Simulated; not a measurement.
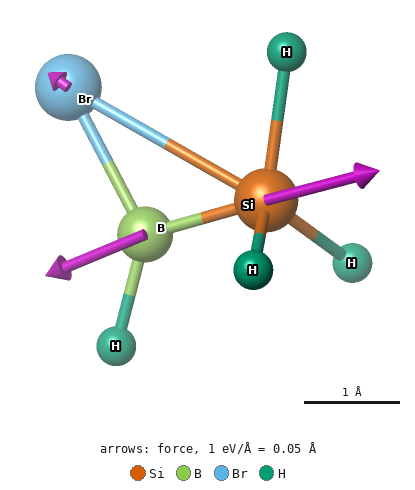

Starting geometry of BSiH₄Br with the computed forces as purple arrows. The picture is a ball-and-stick view, seen at a tilt.

Theory: RKS PBE-D4/def2-SVP.

The input:
```yaml
crystal:
  periodic: [false, false, false]
  atoms:
    - {symbol: Si, position_ang: [-0.467217, 0.347102, -0.216602]}
    - {symbol: B, position_ang: [0.524063, -0.464979, 0.443201]}
    - {symbol: Br, position_ang: [1.784960, -0.707589, -0.777018]}
    - {symbol: H, position_ang: [-1.660056, -0.607030, -0.093511]}
    - {symbol: H, position_ang: [-0.096194, 0.720391, -1.707499]}
    - {symbol: H, position_ang: [-0.457520, 1.539135, 0.744263]}
    - {symbol: H, position_ang: [0.371963, -0.827030, 1.607167]}
basis:
  gaussian: {orbitals: def2-SVP}
hamiltonian: {xc: pbe, dispersion: d4}
relax: {f_tol: 0.03, max_steps: 250}
```

Command:
```bash
dft run in.yaml --threads 2 --pin off --events-out ev --progress --plain --max-ram 4352MiB
```

Question: Is this structure relaxed? If not, where do the atoms go?

Answer: It isn't relaxed: the largest force vector, on Si1, is 27.01 eV/Å. The final displacements follow the starting forces only in part (cosine between the two patterns 0.41). Over 6 accepted moves (7 points after the start) the energy falls by 153.7 kcal/mol. Largest force component: 19 eV/Å at the start, 0.0071 eV/Å at the end. The line search rejected the trial step at point 5 of the run, counted from 0. Br3 moves most after the best rigid fit: 0.74 Å. Largest moves by element: Br 0.74 Å, H 0.49 Å, B 0.34 Å, Si 0.26 Å. Some distances before and after: Si1–Br3 2.549 → 3.435 Å, Si1–B2 1.441 → 2.020 Å, B2–Br3 1.771 → 1.908 Å, Si1–H5 1.581 → 1.504 Å. Among the angles between lasting bonds that change: Br3–B2–H7 134.5° → 115.3°, Si1–B2–Br3 104.6° → 122.0°, B2–Si1–H4 98.5° → 109.0°. Cost: 18 s on 2 threads of Intel Xeon Platinum 8175M @ 2.50GHz (shared host).
